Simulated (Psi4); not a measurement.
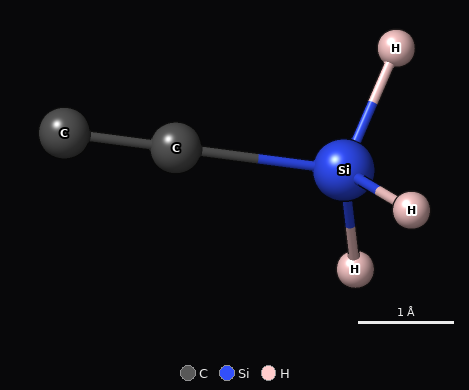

Figure 1. The input geometry (ball-and-stick view, seen at a tilt).

# Field calculation of C₂H₃Si

System: C₂H₃Si, multiplicity 2, SMILES [C]#C[SiH3].
Method: MP2/aug-cc-pwCVTZ, UHF, in an applied electric field (Psi4 1.11).

The geometry comes from this level: PBE0-D4/def2-TZVP.

Input file (c2h3si.inp)
```
memory 1.6 GB

molecule geom {
  0 2
  C      1.099800    -1.943700     1.067500
  C      0.563900    -0.994100     0.538900
  Si    -0.246300     0.437400    -0.257000
  H     -1.451000    -0.035700    -0.979200
  H      0.706200     1.059100    -1.207200
  H     -0.630600     1.412800     0.790800
  symmetry c1
  no_reorient
  no_com
}

set reference uhf
set scf_type df
set freeze_core true
set mp2_type df
set perturb_h true
set perturb_with dipole
set perturb_dipole [0.0, -0.005, 0.0]

E = energy("mp2/aug-cc-pwCVTZ")
```

Run on 1 thread of AMD EPYC (Zen 3), 24 GiB of memory available, shared host.

Run as:
```bash
psi4 c2h3si.inp c2h3si.out -n 1
```

The program's output
```
Psi4 1.11 release

   => Loading Basis Set <=

    Name: AUG-CC-PWCVTZ
    Role: ORBITAL
    Keyword: BASIS

         ---------------------------------------------------------
                                   SCF
                              UHF Reference
                        1 Threads,   1525 MiB Core
         ---------------------------------------------------------

  ==> Geometry <==

    Molecular point group: c1
    Full point group: C1

    Geometry (in Angstrom), charge = 0, multiplicity = 2:

       Center              X                  Y                   Z               Mass
    ------------   -----------------  -----------------  -----------------  -----------------
         C            1.099800000000    -1.943700000000     1.067500000000    12.000000000000
         C            0.563900000000    -0.994100000000     0.538900000000    12.000000000000
         SI          -0.246300000000     0.437400000000    -0.257000000000    27.976926534650
         H           -1.451000000000    -0.035700000000    -0.979200000000     1.007825032230
         H            0.706200000000     1.059100000000    -1.207200000000     1.007825032230
         H           -0.630600000000     1.412800000000     0.790800000000     1.007825032230

  Running in c1 symmetry.

  Rotational constants: A =      2.82938  B =      0.15633  C =      0.15632 [cm^-1]
  Rotational constants: A =  84822.75053  B =   4686.67341  C =   4686.33559 [MHz]
  Nuclear repulsion =   76.452803664462451

  Charge       = 0
  Multiplicity = 2
  Electrons    = 29
  Nalpha       = 15
  Nbeta        = 14

  ==> Algorithm <==

  SCF Algorithm Type is DF.
  DIIS enabled.
  MOM disabled.
  Fractional occupation disabled.
  Guess Type is SAD.
  Energy threshold   = 1.00e-08
  Density threshold  = 1.00e-08
  Integral threshold = 1.00e-12

  ==> Primary Basis <==

  Basis Set: AUG-CC-PWCVTZ
    Blend: AUG-CC-PWCVTZ
    Number of shells: 88
    Number of basis functions: 262
    Number of Cartesian functions: 302
    Spherical Harmonics?: true
    Max angular momentum: 3

   => Loading Basis Set <=

    Name: (AUG-CC-PWCVTZ AUX)
    Role: JKFIT
    Keyword: DF_BASIS_SCF

  ==> Integral Setup <==

  DFHelper Memory: AOs need 0.261 GiB; user supplied 1.118 GiB.
  SCF_SUBTYPE=INCORE selected. In-core MEM_DF algorithm will be used.
  Using in-core AOs.

  ==> MemDFJK: Density-Fitted J/K Matrices <==

    J tasked:                   Yes
    K tasked:                   Yes
    wK tasked:                   No
    Memory [MiB]:              1144
    Algorithm:                 Core
    Schwarz Cutoff:           1E-12
    Mask sparsity (%):       2.6135
    Fitting Condition:        1E-10

   => Auxiliary Basis Set <=

  Basis Set: (AUG-CC-PWCVTZ AUX)
    Blend: AUG-CC-PVTZ-JKFIT
    Number of shells: 144
    Number of basis functions: 492
    Number of Cartesian functions: 607
    Spherical Harmonics?: true
    Max angular momentum: 4

  Perturbing V by -0.005000 mu(y).
  Minimum eigenvalue in the overlap matrix is 7.7706645398E-06.
  Reciprocal condition number of the overlap matrix is 7.5470792807E-07.
    Using symmetric orthogonalization.

  ==> Pre-Iterations <==

  SCF Guess: Superposition of Atomic Densities via on-the-fly atomic UHF (no occupation information).

   -------------------------
    Irrep   Nso     Nmo
   -------------------------
     A        262     262
   -------------------------
    Total     262     262
   -------------------------

  ==> Iterations <==

                           Total Energy        Delta E     RMS |[F,P]|

   @DF-UHF iter SAD:  -365.21258181663245   -3.65213e+02   0.00000e+00
   @DF-UHF iter   1:  -366.20366129962383   -9.91079e-01   1.55814e-03 ADIIS/DIIS
   @DF-UHF iter   2:  -366.27388161136969   -7.02203e-02   8.50848e-04 ADIIS/DIIS
   @DF-UHF iter   3:  -366.29903697972588   -2.51554e-02   2.63445e-04 ADIIS/DIIS
   @DF-UHF iter   4:  -366.30339865796157   -4.36168e-03   1.12062e-04 ADIIS/DIIS
   @DF-UHF iter   5:  -366.30542339330350   -2.02474e-03   8.26495e-05 DIIS
   @DF-UHF iter   6:  -366.30703079231625   -1.60740e-03   7.69502e-05 DIIS
   @DF-UHF iter   7:  -366.31054523914349   -3.51445e-03   5.99580e-05 DIIS
   @DF-UHF iter   8:  -366.31352907145100   -2.98383e-03   2.46011e-05 DIIS
   @DF-UHF iter   9:  -366.31309318717587    4.35884e-04   3.03510e-05 DIIS
   @DF-UHF iter  10:  -366.31359529718600   -5.02110e-04   9.14647e-06 DIIS
   @DF-UHF iter  11:  -366.31363792914118   -4.26320e-05   1.42864e-06 DIIS
   @DF-UHF iter  12:  -366.31363819276015   -2.63619e-07   1.07783e-06 DIIS
   @DF-UHF iter  13:  -366.31363858026350   -3.87503e-07   5.95052e-07 DIIS
   @DF-UHF iter  14:  -366.31363874140862   -1.61145e-07   1.46582e-07 DIIS
   @DF-UHF iter  15:  -366.31363874668432   -5.27569e-09   6.86660e-08 DIIS
   @DF-UHF iter  16:  -366.31363874823319   -1.54887e-09   2.48131e-08 DIIS
   @DF-UHF iter  17:  -366.31363874841503   -1.81842e-10   6.73254e-09 DIIS
  Energy and wave function converged.

  ==> Post-Iterations <==

   @Spin Contamination Metric:   3.999723270E-01
   @S^2 Expected:                7.500000000E-01
   @S^2 Observed:                1.149972327E+00
   @S   Expected:                5.000000000E-01
   @S   Observed:                5.000000000E-01

    Orbital Energies [Eh]
    ---------------------

    Alpha Occupied:

       1A    -68.794781     2A    -11.309685     3A    -11.233625
       4A     -6.141238     5A     -4.248656     6A     -4.247297
       7A     -4.247234     8A     -1.068804     9A     -0.774948
      10A     -0.649024    11A     -0.546445    12A     -0.502433
      13A     -0.499984    14A     -0.454548    15A     -0.453823

    Alpha Virtual:

      16A      0.011619    17A      0.035937    18A      0.043292
      19A      0.059566    20A      0.062381    21A      0.074315
      22A      0.078720    23A      0.085500    24A      0.087992
      25A      0.111808    26A      0.114531    27A      0.120070
      28A      0.139246    29A      0.148131    30A      0.153834
      31A      0.162674    32A      0.164892    33A      0.176631
      34A      0.177768    35A      0.215862    36A      0.231531
      37A      0.232845    38A      0.255366    39A      0.263608
      40A      0.265076    41A      0.276678    42A      0.280138
      43A      0.283000    44A      0.312244    45A      0.337663
      46A      0.340572    47A      0.348722    48A      0.349979
      49A      0.353187    50A      0.362786    51A      0.365909
      52A      0.414802    53A      0.429480    54A      0.433943
      55A      0.434972    56A      0.441444    57A      0.441845
      58A      0.442374    59A      0.509044    60A      0.509312
      61A      0.511282    62A      0.516057    63A      0.581287
      64A      0.584906    65A      0.592188    66A      0.593020
      67A      0.595585    68A      0.629436    69A      0.651120
      70A      0.655102    71A      0.656584    72A      0.656728
      73A      0.676240    74A      0.708937    75A      0.709687
      76A      0.732484    77A      0.745403    78A      0.765632
      79A      0.765953    80A      0.826554    81A      0.826676
      82A      0.869147    83A      0.930472    84A      0.955488
      85A      0.966674    86A      0.967010    87A      0.995201
      88A      0.997549    89A      1.014238    90A      1.015778
      91A      1.016350    92A      1.045658    93A      1.059818
      94A      1.080844    95A      1.080892    96A      1.126259
      97A      1.145274    98A      1.146655    99A      1.151772
     100A      1.172371   101A      1.173672   102A      1.188042
     103A      1.190322   104A      1.190427   105A      1.207907
     106A      1.208368   107A      1.251175   108A      1.270011
     109A      1.293939   110A      1.295209   111A      1.312921
     112A      1.313878   113A      1.323345   114A      1.336585
     115A      1.357693   116A      1.381464   117A      1.381891
     118A      1.440347   119A      1.440845   120A      1.443351
     121A      1.451060   122A      1.468935   123A      1.469439
     124A      1.512916   125A      1.561416   126A      1.588523
     127A      1.589604   128A      1.611917   129A      1.653533
     130A      1.655221   131A      1.708749   132A      1.894197
     133A      1.896055   134A      1.896432   135A      1.897688
     136A      1.903714   137A      1.975792   138A      1.976360
     139A      2.025163   140A      2.041840   141A      2.105968
     142A      2.106139   143A      2.126926   144A      2.130160
     145A      2.130436   146A      2.227987   147A      2.229361
     148A      2.327081   149A      2.482340   150A      2.482393
     151A      2.693195   152A      2.792423   153A      2.793095
     154A      2.935413   155A      3.043091   156A      3.219202
     157A      3.219368   158A      3.271653   159A      3.360036
     160A      3.364821   161A      3.364905   162A      3.365918
     163A      3.411487   164A      3.412005   165A      3.449607
     166A      3.451327   167A      3.477485   168A      3.493100
     169A      3.567688   170A      3.567708   171A      3.589278
     172A      3.668407   173A      3.668552   174A      3.720593
     175A      3.735220   176A      3.735405   177A      3.773430
     178A      3.798256   179A      3.975373   180A      4.004572
     181A      4.004974   182A      4.033880   183A      4.035297
     184A      4.050789   185A      4.051390   186A      4.077207
     187A      4.147896   188A      4.148804   189A      4.179198
     190A      4.264915   191A      4.281548   192A      4.283360
     193A      4.297355   194A      4.297506   195A      4.307143
     196A      4.354374   197A      4.356526   198A      4.477080
     199A      4.529017   200A      4.580992   201A      4.581075
     202A      4.675798   203A      4.678088   204A      4.678913
     205A      4.799794   206A      4.799985   207A      4.939460
     208A      4.948496   209A      4.950407   210A      5.215021
     211A      5.215568   212A      5.285367   213A      5.680186
     214A      5.680942   215A      5.688419   216A      6.100193
     217A      6.263851   218A      6.310156   219A      6.310667
     220A      6.571114   221A      6.571504   222A      6.616724
     223A      6.720188   224A      8.516612   225A     10.108767
     226A     10.109088   227A     10.224531   228A     10.581002
     229A     10.581064   230A     11.385505   231A     11.385556
     232A     11.515272   233A     11.945953   234A     13.039034
     235A     14.253012   236A     14.769867   237A     14.769977
     238A     14.817982   239A     14.818095   240A     14.979696
     241A     14.979736   242A     15.601800   243A     15.601845
     244A     15.611529   245A     17.006793   246A     17.593506
     247A     17.593540   248A     17.965579   249A     17.965754
     250A     18.053989   251A     37.618075   252A     37.618184
     253A     37.793960   254A     47.164184   255A     50.492971
     256A     50.493017   257A     51.111206   258A     51.111236
     259A     51.358770   260A     51.661847   261A     62.665770
     262A     64.226171

    Beta Occupied:

       1A    -68.793943     2A    -11.256553     3A    -11.248623
       4A     -6.140133     5A     -4.246555     6A     -4.246481
       7A     -4.246362     8A     -1.026557     9A     -0.764519
      10A     -0.581226    11A     -0.512293    12A     -0.509850
      13A     -0.422169    14A     -0.421387

    Beta Virtual:

      15A     -0.014963    16A      0.030315    17A      0.042595
      18A      0.045264    19A      0.058671    20A      0.062832
      21A      0.074772    22A      0.078852    23A      0.087777
      24A      0.088550    25A      0.116421    26A      0.135251
      27A      0.136109    28A      0.144625    29A      0.155259
      30A      0.157448    31A      0.163091    32A      0.175248
      33A      0.180515    34A      0.212413    35A      0.217398
      36A      0.230846    37A      0.232409    38A      0.254190
      39A      0.266043    40A      0.266961    41A      0.276846
      42A      0.280034    43A      0.283330    44A      0.312075
      45A      0.338370    46A      0.341971    47A      0.357521
      48A      0.359803    49A      0.362990    50A      0.375234
      51A      0.377430    52A      0.411396    53A      0.423310
      54A      0.423711    55A      0.428069    56A      0.441055
      57A      0.460003    58A      0.460222    59A      0.506377
      60A      0.508344    61A      0.515192    62A      0.545690
      63A      0.576363    64A      0.580077    65A      0.596870
      66A      0.597007    67A      0.602634    68A      0.628194
      69A      0.650616    70A      0.656024    71A      0.658274
      72A      0.659171    73A      0.683316    74A      0.707276
      75A      0.708179    76A      0.732367    77A      0.758476
      78A      0.759000    79A      0.784537    80A      0.848318
      81A      0.848637    82A      0.868401    83A      0.928257
      84A      0.957882    85A      0.977306    86A      0.978186
      87A      1.015153    88A      1.017091    89A      1.018169
      90A      1.021857    91A      1.023456    92A      1.062716
      93A      1.065858    94A      1.082084    95A      1.082395
      96A      1.134792    97A      1.135790    98A      1.142051
      99A      1.179130   100A      1.181113   101A      1.182344
     102A      1.189735   103A      1.190465   104A      1.216805
     105A      1.232509   106A      1.232616   107A      1.254403
     108A      1.272751   109A      1.298767   110A      1.300389
     111A      1.312065   112A      1.313178   113A      1.325032
     114A      1.336400   115A      1.373706   116A      1.384739
     117A      1.385075   118A      1.438241   119A      1.444062
     120A      1.444551   121A      1.451148   122A      1.471061
     123A      1.471578   124A      1.523920   125A      1.563685
     126A      1.587438   127A      1.588425   128A      1.615938
     129A      1.653415   130A      1.655090   131A      1.712081
     132A      1.896247   133A      1.897130   134A      1.901163
     135A      1.901507   136A      1.916440   137A      1.981702
     138A      1.982182   139A      2.025906   140A      2.041430
     141A      2.124397   142A      2.124752   143A      2.128069
     144A      2.131372   145A      2.133389   146A      2.230898
     147A      2.232153   148A      2.334743   149A      2.488873
     150A      2.488903   151A      2.698093   152A      2.793978
     153A      2.794666   154A      2.982574   155A      3.084286
     156A      3.232607   157A      3.232759   158A      3.285671
     159A      3.369438   160A      3.369528   161A      3.375876
     162A      3.381126   163A      3.436005   164A      3.437771
     165A      3.461299   166A      3.461839   167A      3.488925
     168A      3.507426   169A      3.589579   170A      3.589636
     171A      3.620770   172A      3.694105   173A      3.694310
     174A      3.720017   175A      3.744853   176A      3.745069
     177A      3.769852   178A      3.802975   179A      3.974566
     180A      4.005144   181A      4.005975   182A      4.035800
     183A      4.037450   184A      4.060303   185A      4.060681
     186A      4.076781   187A      4.151334   188A      4.152122
     189A      4.179745   190A      4.265584   191A      4.283902
     192A      4.285729   193A      4.304688   194A      4.304821
     195A      4.306348   196A      4.353669   197A      4.355810
     198A      4.475488   199A      4.534750   200A      4.580230
     201A      4.580304   202A      4.675065   203A      4.679069
     204A      4.679934   205A      4.800473   206A      4.800668
     207A      4.948706   208A      4.950826   209A      4.955510
     210A      5.227042   211A      5.227552   212A      5.286537
     213A      5.681026   214A      5.681781   215A      5.690727
     216A      6.112748   217A      6.263870   218A      6.310489
     219A      6.311001   220A      6.571139   221A      6.571526
     222A      6.622250   223A      6.724314   224A      8.517577
     225A     10.109257   226A     10.109582   227A     10.227429
     228A     10.590010   229A     10.590064   230A     11.390988
     231A     11.391044   232A     11.558646   233A     11.943958
     234A     13.058805   235A     14.255364   236A     14.774950
     237A     14.775020   238A     14.829719   239A     14.829805
     240A     14.980619   241A     14.980647   242A     15.609901
     243A     15.609948   244A     15.623789   245A     17.017387
     246A     17.594219   247A     17.594252   248A     17.966127
     249A     17.966308   250A     18.055060   251A     37.618461
     252A     37.618573   253A     37.794898   254A     47.164901
     255A     50.498296   256A     50.498339   257A     51.115079
     258A     51.115110   259A     51.371886   260A     51.663658
     261A     62.677091   262A     64.230369

    Final Occupation by Irrep:
              A
    DOCC [    14 ]
    SOCC [     1 ]
    NA   [    15 ]
    NB   [    14 ]

  @DF-UHF Final Energy:  -366.31363874841503

   => Energetics <=

    Nuclear Repulsion Energy =             76.4528036644624507
    One-Electron Energy =                -655.9437083406409101
    Two-Electron Energy =                 213.1772659277634716
    Total Energy =                       -366.3136387484150305

  UHF NO Occupations:
  HONO-2 :   13  A 1.8963257
  HONO-1 :   14  A 1.8962451
  HONO-0 :   15  A 1.0000000
  LUNO+0 :   16  A 0.1037549
  LUNO+1 :   17  A 0.1036743
  LUNO+2 :   18  A 0.0025007
  LUNO+3 :   19  A 0.0006221

Computation Completed

Properties will be evaluated at   0.000000,   0.000000,   0.000000 [a0]

Properties computed using the SCF density matrix

 Multipole Moments:

 ------------------------------------------------------------------------------------
     Multipole            Electronic (a.u.)      Nuclear  (a.u.)        Total (a.u.)
 ------------------------------------------------------------------------------------

 L = 1.  Multiply by 2.5417464519 to convert [e a0] to [Debye]
 Dipole X            :         -9.8496925            9.7483412           -0.1013513
 Dipole Y            :         17.5114221          -17.1341468            0.3772753
 Dipole Z            :         -8.8769742            8.7773999           -0.0995743
 Magnitude           :                                                    0.4031423

 ------------------------------------------------------------------------------------

	total time  =         12 seconds =       0.20 minutes

  //>>>>>>>>>>>>>>>>>>>>>>>>>>>>>>>>>>>//
  //               DFMP2               //
  //<<<<<<<<<<<<<<<<<<<<<<<<<<<<<<<<<<<//

   => Loading Basis Set <=

    Name: (AUG-CC-PWCVTZ AUX)
    Role: RIFIT
    Keyword: DF_BASIS_MP2

	 --------------------------------------------------------
	                          DF-MP2
	      2nd-Order Density-Fitted Moller-Plesset Theory
	              UMP2 Wavefunction,   1 Threads

	 --------------------------------------------------------

	 --------------------------------------------------------
	                 NBF =   262, NAUX =   611
	 --------------------------------------------------------
	   CLASS    FOCC     OCC    AOCC    AVIR     VIR    FVIR
	   ALPHA       7      15       8     247     247       0
	    BETA       7      14       7     248     248       0
	 --------------------------------------------------------

	-----------------------------------------------------------
	 ==================> DF-MP2 Energies <====================
	-----------------------------------------------------------
	 Reference Energy          =    -366.3136387484150305 [Eh]
	 Singles Energy            =      -0.0000000000000000 [Eh]
	 Same-Spin Energy          =      -0.0832252190478758 [Eh]
	 Opposite-Spin Energy      =      -0.2871642195281959 [Eh]
	 Correlation Energy        =      -0.3703894385760717 [Eh]
	 Total Energy              =    -366.6840281869910996 [Eh]
	-----------------------------------------------------------
	 ================> DF-SCS-MP2 Energies <==================
	-----------------------------------------------------------
	 SCS Same-Spin Scale       =       0.3333333333333333 [-]
	 SCS Opposite-Spin Scale   =       1.2000000000000000 [-]
	 SCS Same-Spin Energy      =      -0.0277417396826253 [Eh]
	 SCS Opposite-Spin Energy  =      -0.3445970634338351 [Eh]
	 SCS Correlation Energy    =      -0.3723388031164603 [Eh]
	 SCS Total Energy          =    -366.6859775515314936 [Eh]
	-----------------------------------------------------------

	total time  =          2 seconds =       0.03 minutes

    Psi4 run time: 0:00:14.34
```

Key numbers

| quantity | value |
| --- | --- |
| outcome | converged |
| total energy | −366.684028 hartree |
| SCF energy | −366.313639 hartree |
| MP2 energy | −366.684028 hartree |
| correlation energy | −0.370389 hartree |
| basis functions | 262 |
| ⟨S²⟩ | 1.150 |
| wall time | 16 s |
| peak memory | 0.6 GiB |

Remarks

The record of the run, not the program, notes: spin contaminated. ⟨S²⟩ is 1.15 against 0.75 for a pure state: the solution is spin-contaminated.
